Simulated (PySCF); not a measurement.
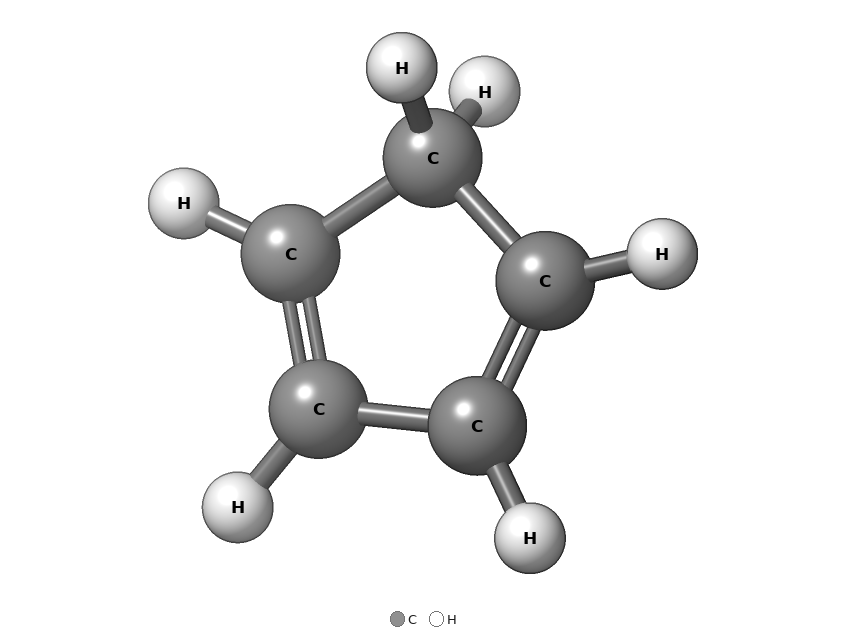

The geometry was computed by an optimisation with PBE0-D3(BJ)/def2-TZVP. No frequency run is at hand to confirm it as a minimum.

Give the formula.

C5H6, 11 atoms: 5 carbon and 6 hydrogen.

Does it have rings?

Independent rings (smallest set): 1 of 5 members.

The parts below concern this one geometry. Atoms keep their numbers from picture to picture.

### Ring current

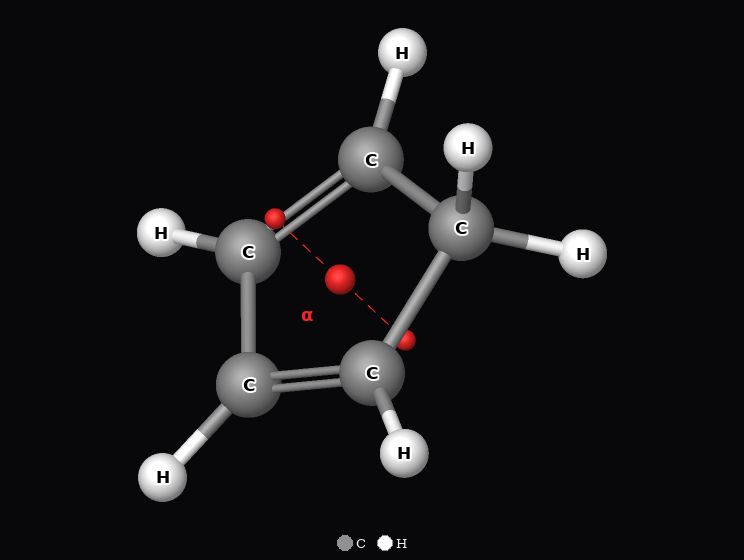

The small points mark where nucleus-independent chemical shifts (NICS) were computed: at the centre of each lettered ring and 1 Å above and below it. No frequency run is at hand to confirm it as a minimum. Method: GIAO PBE0/pcSseg-2 NMR shielding, non-relativistic, gas phase (PySCF 2.14.0).

Give NICS(0), NICS(1) and the out-of-plane component NICS(1)zz for each ring (means of the two sides).

```csv
ring,members,NICS(0),NICS(1),NICS(1)zz
α,C5,−3.3,−5.0,−13.8
```

Values in ppm.

### Levels of theory compared

No frequency run is at hand to confirm it as a minimum. Program: PySCF 2.14.0.

At this fixed geometry, give HOMO energy (eV) at these levels: CAM-B3LYP/aug-cc-pVTZ; PBE0/aug-cc-pVTZ; PBE0/pcSseg-2; ωB97X-D/aug-cc-pVTZ.

```csv
level,HOMO energy (eV)
CAM-B3LYP/aug-cc-pVTZ,−7.63
PBE0/aug-cc-pVTZ,−6.36
PBE0/pcSseg-2,−6.37
ωB97X-D/aug-cc-pVTZ,−8.16
```

### Polarisability

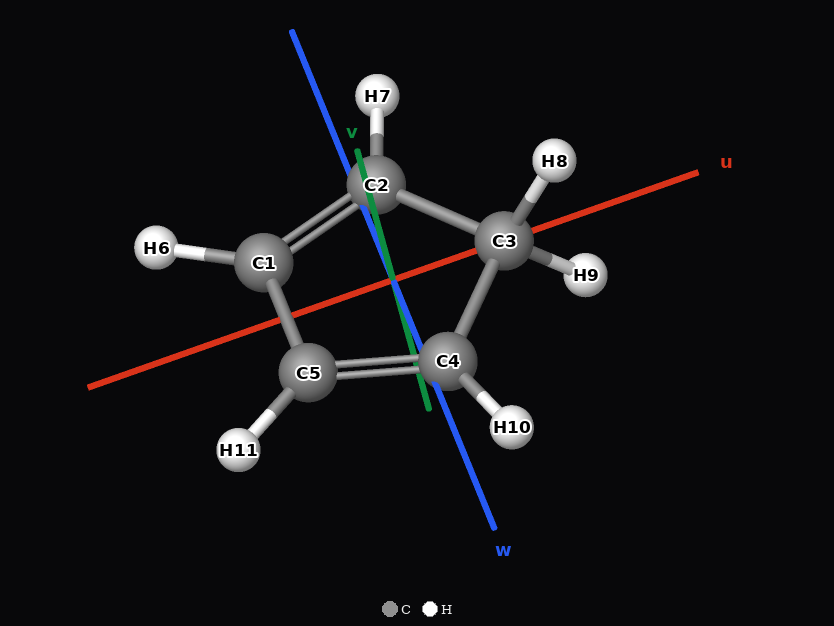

The lines u, v and w are the principal axes of the static dipole polarisability. No frequency run is at hand to confirm it as a minimum. Computed with CAM-B3LYP/aug-cc-pVTZ (PySCF 2.14.0).

Along which axis is the molecule most polarisable, and along which least?

Most along u, least along v.

Give the three principal values.

u 66.8, v 41.9, w 63.0 bohr³; mean 57.2, anisotropy 23.3 bohr³.

Wall-clock times with 11 atoms in the input: PBE0/pcSseg-2 NMR shielding, 21 s; TDDFT PBE0/aug-cc-pVTZ, 48 s; TDDFT CAM-B3LYP/aug-cc-pVTZ, 49 s; TDDFT wB97X-D/aug-cc-pVTZ, 85 s; PBE0-D3(BJ)/def2-TZVP geometry optimisation, 1.8 min. They ran on one thread of Arm Neoverse V2. The times give a sense of scale, and aren't a controlled comparison. The hosts were shared with other jobs, which can slow a run.
